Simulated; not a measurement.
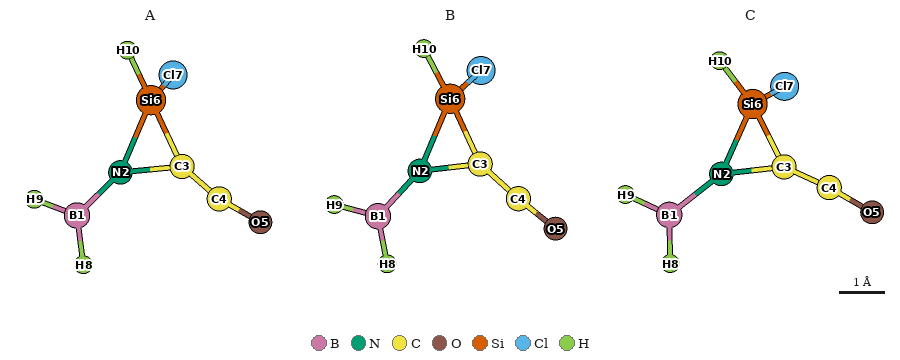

3 geometries from one relaxation of C₂H₃BClNOSi, in shuffled order. A ball-and-stick model, seen at a tilt.

The run was meant to prepare an end point of a later path (torsion) calculation, from a guessed geometry; whether the relaxed structure still is that end point isn't judged here.

Method: RKS r2SCAN/STO-3G. Settings: no spin polarisation; force threshold 0.015 eV/Å; at most 40 steps.

Order the frames from highest to lowest energy.

C, A, B. They are steps 0, 3, 13, at +1.071 eV, +0.055 eV relative to the last. The largest move after the best rigid fit is that of O5, 0.52 Å. Largest moves by element: O 0.52 Å, H 0.45 Å, Cl 0.37 Å, C 0.36 Å, B 0.21 Å, Si 0.15 Å. Near-neighbour distances that change, for instance: B1–N2 1.504 → 1.388 Å, B1–H9 1.260 → 1.172 Å, C3–Si6 1.722 → 1.786 Å, B1–H8 1.123 → 1.172 Å. Among the angles between lasting bonds that change: Cl7–Si6–H10 124.8° → 109.8°, N2–C3–C4 151.3° → 136.8°, C4–C3–Si6 145.0° → 159.4°. Over 13 geometry steps the energy falls by 1.071 eV. Largest force component: 3.5 eV/Å at the start, 0.012 eV/Å at the end.

Limits of the set-up: STO-3G is a minimal basis, so the numbers are rough.

Cost: the r2SCAN/STO-3G relaxation behind this (10 atoms in its input) took 58 s of wall time on one thread of Intel Xeon Platinum 8488C (Sapphire Rapids), with a peak memory of 0.25 GiB. Launch command: `dft run input.yaml --threads 1 --pin off --max-ram 2048MiB --backend cpu --events-out ev --progress --plain --runs-dir out`. The host was shared, and the program was a development build.
